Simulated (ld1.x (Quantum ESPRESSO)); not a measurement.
# A PAW potential for nickel, from input to tests, part 2 of 2

Task: generate the file, and judge it by its errors in other configurations, its logarithmic derivatives, its ghosts and its cutoff.

ld1.x (Quantum ESPRESSO) 7.5; PBEsol, scalar-relativistic. Step numbers count through all parts.

## (3) Testing the new file in other configurations

Contents of Ni.test.in:

```
 &input
   title='Ni', zed=28., rel=1, dft='PBESOL', iswitch=2,
   config='[Ar] 3d8 4s2 4p0'
 /
 &test
   file_pseudo='Ni.UPF', nconf=8,
   configts(1)='3p6 3d8 4s2 4p0',
   configts(2)='3p6 3d8 4s1 4p0',
   configts(3)='3p6 3d8 4s0 4p0',
   configts(4)='3p6 3d7 4s0 4p0',
   configts(5)='3p6 3d8.5 4s1.5 4p0',
   configts(6)='3p6 3d8 4s0 4p2',
   configts(7)='3p6 3d8 4s0 4p1',
   configts(8)='3p6 3d9 4s0 4p0'
 /
```

Launch:

```
$ ld1.x < Ni.test.in > Ni.test.out
```

Ni.test.out, the pseudopotential blocks, each with the warnings that came before it:

```text
     ---------------------- Testing the pseudopotential ----------------------

     Ni
     scalar relativistic calculation

     atomic number is 28.00   valence charge is 16.00
     dft =SLA  PW   PSX  PSC   lsd =0 sic =0 latt =0  beta=0.20 tr2=1.0E-14
     mesh =1195 r(mesh) =  98.77016 xmin = -7.00 dx = 0.01250

     n l     nl             e AE (Ry)        e PS (Ry)    De AE-PS (Ry)
     2 1     3P   1( 6.00)       -5.23711       -5.23711        0.00000
     3 2     3D   1( 8.00)       -0.65417       -0.65417        0.00000
     1 0     4S   1( 2.00)       -0.41616       -0.41616        0.00000
     3 1     4P   1( 0.00)       -0.08762       -0.08762       -0.00000

     eps = 2.9E-15  iter =  6

     Etot =   -3038.473244 Ry,   -1519.236622 Ha,  -41340.534517 eV
     Etotps =  -345.934768 Ry,    -172.967384 Ha,   -4706.682290 eV

     Ekin =     316.702921 Ry,     158.351461 Ha,    4308.962761 eV
     Encl =    -764.619416 Ry,    -382.309708 Ha,  -10403.177136 eV
     Ehrt =     225.784603 Ry,     112.892301 Ha,    3071.956020 eV
     Ecxc =    -123.802876 Ry,     -61.901438 Ha,   -1684.423934 eV
     (Ecc =      -0.128806 Ry,      -0.064403 Ha,      -1.752497 eV)

     ---------------------- End of pseudopotential test ----------------------

     Warning: n=2, l=1 expected 0 nodes, found 1
     Warning: n=3, l=2 expected 0 nodes, found 1
     ---------------------- Testing the pseudopotential ----------------------

     Ni
     [...]
     n l     nl             e AE (Ry)        e PS (Ry)    De AE-PS (Ry)
     2 1     3P   1( 6.00)       -5.90798       -5.90968        0.00171
     3 2     3D   1( 8.00)       -1.31961       -1.32394        0.00433
     1 0     4S   1( 1.00)       -0.96845       -0.96683       -0.00162
     3 1     4P   1( 0.00)       -0.55314       -0.55257       -0.00057

     eps = 9.8E-15  iter = 44

     Etot =   -3037.787020 Ry,   -1518.893510 Ha,  -41331.197968 eV
     Etotps =  -345.249313 Ry,    -172.624657 Ha,   -4697.356209 eV
     dEtot_ae =       0.686224 Ry
     dEtot_ps =       0.685454 Ry,   Delta E=       0.000769 Ry

     [...]
     ---------------------- End of pseudopotential test ----------------------

     BEWARE! Errors in PS-KS equations
     Warning: n=1, l=0 expected 0 nodes, found 4
     Warning: n=3, l=1 expected 1 nodes, found 3
     ---------------------- Testing the pseudopotential ----------------------

     Ni
     [...]
     n l     nl             e AE (Ry)        e PS (Ry)    De AE-PS (Ry)
     2 1     3P   1( 6.00)       -6.68239       -5.88483       -0.79755  !
     3 2     3D   1( 8.00)       -2.08291       -2.01658       -0.06633  !
     1 0     4S   1( 0.00)       -1.57641       -1.57641        0.00000
     3 1     4P   1( 0.00)       -1.08772       -1.08772        0.00000

     eps = 1.4E-16  iter = 41

     Etot =   -3036.518386 Ry,   -1518.259193 Ha,  -41313.937317 eV
     Etotps =  -140.336614 Ry,     -70.168307 Ha,   -1909.376906 eV
     dEtot_ae =       1.954858 Ry
     dEtot_ps =     205.598154 Ry,   Delta E=    -203.643295 Ry

     [...]
     ---------------------- End of pseudopotential test ----------------------

     BEWARE! Errors in PS-KS equations
     ---------------------- Testing the pseudopotential ----------------------

     Ni
     [...]
     n l     nl             e AE (Ry)        e PS (Ry)    De AE-PS (Ry)
     2 1     3P   1( 6.00)       -8.12347       -7.48123       -0.64224  !
     3 2     3D   1( 7.00)       -3.45662       -3.64077        0.18415  !
     1 0     4S   1( 0.00)       -2.43992       -2.43992        0.00000
     3 1     4P   1( 0.00)       -1.84973       -1.84973        0.00000

     eps = 1.3E-25  iter =  7

     Etot =   -3033.766837 Ry,   -1516.883419 Ha,  -41276.500594 eV
     Etotps =  -159.267747 Ry,     -79.633873 Ha,   -2166.948085 eV
     dEtot_ae =       4.706407 Ry
     dEtot_ps =     186.667021 Ry,   Delta E=    -181.960614 Ry

     [...]
     ---------------------- End of pseudopotential test ----------------------

     ---------------------- Testing the pseudopotential ----------------------

     Ni
     [...]
     n l     nl             e AE (Ry)        e PS (Ry)    De AE-PS (Ry)
     2 1     3P   1( 6.00)       -5.04274       -5.04267       -0.00008
     3 2     3D   1( 8.50)       -0.48586       -0.49028        0.00441
     1 0     4S   1( 1.50)       -0.37127       -0.36986       -0.00141
     3 1     4P   1( 0.00)       -0.06830       -0.06801       -0.00029

     eps = 5.4E-16  iter = 41

     Etot =   -3038.560536 Ry,   -1519.280268 Ha,  -41341.722182 eV
     Etotps =  -346.024384 Ry,    -173.012192 Ha,   -4707.901578 eV
     dEtot_ae =      -0.087292 Ry
     dEtot_ps =      -0.089616 Ry,   Delta E=       0.002324 Ry

     [...]
     ---------------------- End of pseudopotential test ----------------------

     BEWARE! Errors in PS-KS equations
     ---------------------- Testing the pseudopotential ----------------------

     Ni
     [...]
     n l     nl             e AE (Ry)        e PS (Ry)    De AE-PS (Ry)
     2 1     3P   1( 6.00)       -5.50764       -6.81443        1.30679  !
     3 2     3D   1( 8.00)       -0.91605       -0.82492       -0.09113  !
     1 0     4S   1( 0.00)       -0.57760       -0.57760        0.00000
     3 1     4P   1( 2.00)       -0.20744       -0.00077       -0.20667  !

     eps = 4.4E-16  iter = 24

     Etot =   -3037.771887 Ry,   -1518.885944 Ha,  -41330.992073 eV
     Etotps =  -136.382494 Ry,     -68.191247 Ha,   -1855.578360 eV
     dEtot_ae =       0.701357 Ry
     dEtot_ps =     209.552274 Ry,   Delta E=    -208.850917 Ry

     [...]
     ---------------------- End of pseudopotential test ----------------------

     ---------------------- Testing the pseudopotential ----------------------

     Ni
     [...]
     n l     nl             e AE (Ry)        e PS (Ry)    De AE-PS (Ry)
     2 1     3P   1( 6.00)       -6.02985       -6.03099        0.00114
     3 2     3D   1( 8.00)       -1.43640       -1.43965        0.00325
     1 0     4S   1( 0.00)       -1.04082       -1.03980       -0.00102
     3 1     4P   1( 1.00)       -0.61650       -0.61606       -0.00044

     eps = 6.0E-15  iter =151

     Etot =   -3037.367138 Ry,   -1518.683569 Ha,  -41325.485179 eV
     Etotps =  -344.830292 Ry,    -172.415146 Ha,   -4691.655136 eV
     dEtot_ae =       1.106106 Ry
     dEtot_ps =       1.104475 Ry,   Delta E=       0.001631 Ry

     [...]
     ---------------------- End of pseudopotential test ----------------------

     BEWARE! Errors in PS-KS equations
     ---------------------- Testing the pseudopotential ----------------------

     Ni
     [...]
     n l     nl             e AE (Ry)        e PS (Ry)    De AE-PS (Ry)
     2 1     3P   1( 6.00)       -5.48645       -5.44311       -0.04334  !
     3 2     3D   1( 9.00)       -0.95142       -0.94461       -0.00681  !
     1 0     4S   1( 0.00)       -0.83906       -0.83906        0.00000
     3 1     4P   1( 0.00)       -0.46406       -0.46406        0.00000

     eps = 3.4E-17  iter = 37

     Etot =   -3038.012846 Ry,   -1519.006423 Ha,  -41334.270486 eV
     Etotps =  -130.055124 Ry,     -65.027562 Ha,   -1769.490113 eV
     dEtot_ae =       0.460398 Ry
     dEtot_ps =     215.879643 Ry,   Delta E=    -215.419245 Ry

     [...]
     ---------------------- End of pseudopotential test ----------------------
```

4 tests gave no usable energy difference (3p6 3d8 4s0 4p0; 3p6 3d7 4s0 4p0; 3p6 3d8 4s0 4p2; 3p6 3d9 4s0 4p0).

Energies count from the reference configuration 3p6 3d8 4s2 4p0; the error is all-electron less pseudo. A star marks tests that logged a warning.

```tsv
valence configuration	charge	ΔE all-electron (eV)	error AE − PS (meV)
3p6 3d8 4s1 4p0 *	+1	9.337	+10
3p6 3d8.5 4s1.5 4p0	0	-1.188	+32
3p6 3d8 4s0 4p1	+1	15.049	+22
```

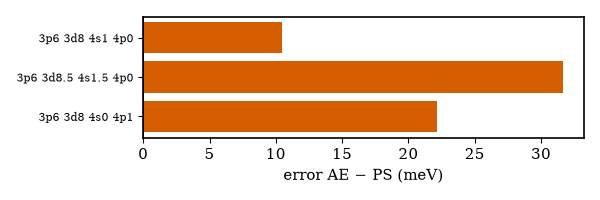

Error of the potential in each test configuration.

## (4) Logarithmic derivatives

Taken from the files of the generation run. The phase is arctan(r·u′/u) with u = r·R, unwrapped, with energies in Ry. A pole is an energy at which the radial function vanishes at the test radius. The pseudo phase is shifted by a multiple of π to meet the all-electron one at the reference energy. Levels narrower than the energy grid can be missing from the poles. The last column is the largest difference on the grid between −1 and +1 Ry.

```tsv
channel	radius (bohr)	reference (Ry)	poles AE	poles PS	window around the reference with phases within 0.05 rad (Ry)	largest difference near zero (rad)
s	2.49	-0.42	1.51	1.50, 2.96	below 2.7	0.000
p	2.49	-0.09	-5.22, 2.60	-5.22, 2.60	the whole range	0.000
d	2.49	-0.65	-0.54, 4.52	-0.54, 4.64	the whole range	0.000
```

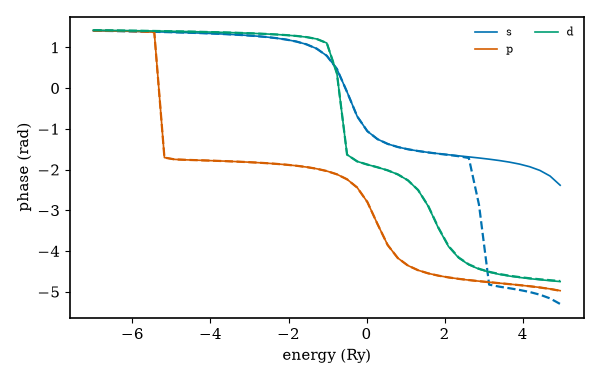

Phases by channel: all-electron solid, pseudo dashed.

## (5) Cutoff and ghost test in a Bessel basis

A separate test, outside the generator: the pseudo-atom's Hamiltonian at the reference potential is diagonalised in spherical Bessel functions j_l(qr) that vanish at 20 bohr, with q² up to the cutoff.

All-electron valence levels (Ry): 4s -0.4162, 3p -5.2371, 4p -0.0876, 3d -0.6542. The lowest levels of each channel (Ry) by cutoff; the last column sums, over occupied levels, occupation times the distance from the level at 400 Ry. A positive value at high cutoff is not a bound level.

```csv
cutoff (Ry),s #1,p #1,p #2,d #1,f #1,Σ f·Δε (mRy)
8,-0.4161,-3.0011,-0.0190,-0.1256,0.1135,17644.4
15,-0.4162,-4.6270,-0.0473,-0.5418,0.1135,4559.9
21,-0.4162,-4.9970,-0.0566,-0.6372,0.1135,1576.9
35,-0.4162,-5.2198,-0.0677,-0.6537,0.1135,107.7
45,-0.4162,-5.2347,-0.0733,-0.6540,0.1135,16.2
50,-0.4162,-5.2359,-0.0761,-0.6541,0.1135,7.9
60,-0.4162,-5.2362,-0.0823,-0.6541,0.1135,6.2
80,-0.4162,-5.2369,-0.0873,-0.6542,0.1135,1.5
90,-0.4162,-5.2370,-0.0874,-0.6542,0.1135,0.7
110,-0.4162,-5.2370,-0.0875,-0.6542,0.1135,0.6
400,-0.4162,-5.2371,-0.0876,-0.6542,0.1135,0.0
```

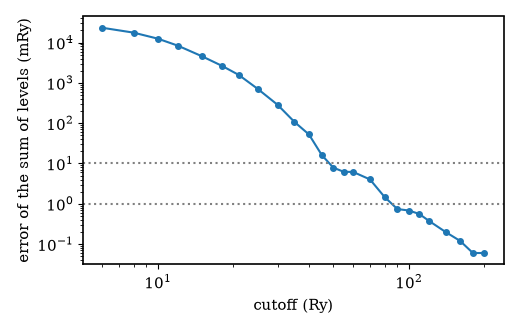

Occupation-weighted error of the valence levels against the cutoff; the dotted lines mark 10 and 1 mRy.

The sum stays within 10 mRy from 50 Ry and within 1 mRy from 90 Ry. The sum leaves out empty levels, which can need more. Ghost test: no level below the all-electron spectrum of its channel (s, p, d, f tested).

## (6) What came out

What follows sums up all 2 parts.

```
                                                quantity                                                value
               cutoffs for 10 and 1 mRy, occupied levels                                      50 Ry and 90 Ry
                                            bound ghosts                                           none found
                            largest test error (AE − PS)  +32 meV, for 3p6 3d8.5 4s1.5 4p0 (4 tests unsolved)
largest phase difference near zero energy, channels read                                            0.000 rad
         lowest eigenvalue of the overlap (Bessel basis)                                            0.114 (p)
```

**Reading.** The worst unpolarised test, 3p6 3d8.5 4s1.5 4p0, is off by 32 meV on 1.2 eV; by total energies transferability rates as fair where solved. Of the tests 4 gave no usable energy difference, which is a warning in itself. It counts as of middling hardness, with 50 Ry needed at the looser tolerance. The slowest occupied level is 3p: taken alone it needs 55 Ry to come within 1 mRy, against 30 Ry for 3d. It is free of bound ghosts as far as tested. Near zero energy the phases of the channels with partial waves agree within 0.001 rad. These are tests on the free atom; a crystal test is still owed.

Cost: the calculation behind this took 3.4 s (wall time) on one thread of Arm Neoverse V2. The machine was shared with other jobs, which can slow a run.
